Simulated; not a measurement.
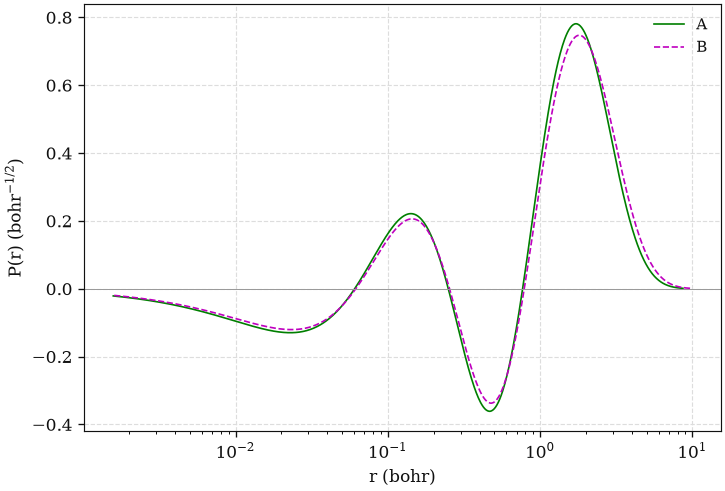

Two nuclei with the same 31 electrons, [Ar] 3d10 4s2 4p1 (high spin), were computed: Ge⁺; Z = 31.5 with 31 electrons. The calculation used the in-house radial solver at this level: scalar-relativistic Kohn-Sham, PBE, spin-polarised, spherical densities, point nucleus.

The plot shows P(r) = r R(r) of the 4s up orbital in both runs (large components where relativistic).

### Which curve belongs to which run?

A is Ge⁺ (⟨r⟩ = 2.03 bohr, eigenvalue −20.3 eV); B is Z = 31.5 with 31 electrons (⟨r⟩ = 2.18 bohr, eigenvalue −14.4 eV). The larger nuclear charge pulls the orbital in.

Run times: of two timed runs behind this, the shorter needed 0.21 s of wall time and the longer 0.23 s, on one thread (processor not recorded).
